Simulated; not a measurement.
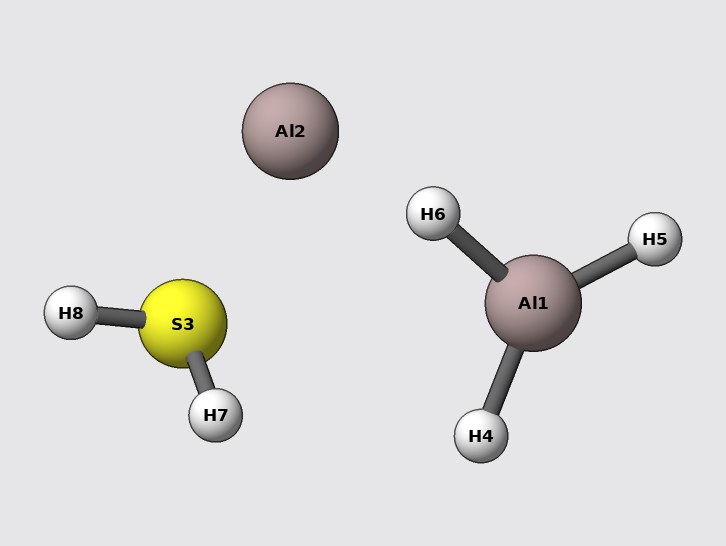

The questions are on Mulliken charges. State: charge +1, singlet. The geometry was computed by an optimisation with PBE0-D4/def2-TZVP. No frequency run is at hand to confirm it as a minimum. Level of theory: RKS PBE0-D4/def2-TZVP.

Which atom carries the highest charge (most positive or least negative)?

Answer. Al1 (0.49 e).

And the lowest?

Answer. S3 (−0.20 e).

Give the Mulliken charges atom by atom.

```tsv
atom	value (e)
Al1	0.49
Al2	0.48
S3	−0.20
H4	−0.04
H5	−0.01
H6	−0.19
H7	0.23
H8	0.24
```

Mulliken values depend strongly on the basis set and can even reverse the polarity of a bond.

The PBE0-D4/def2-TZVP run behind this (8 atoms in its input) took 31 s (wall time) on 2 threads of AMD EPYC 9R45. The host was shared, so the time is rough. The program was a development build.
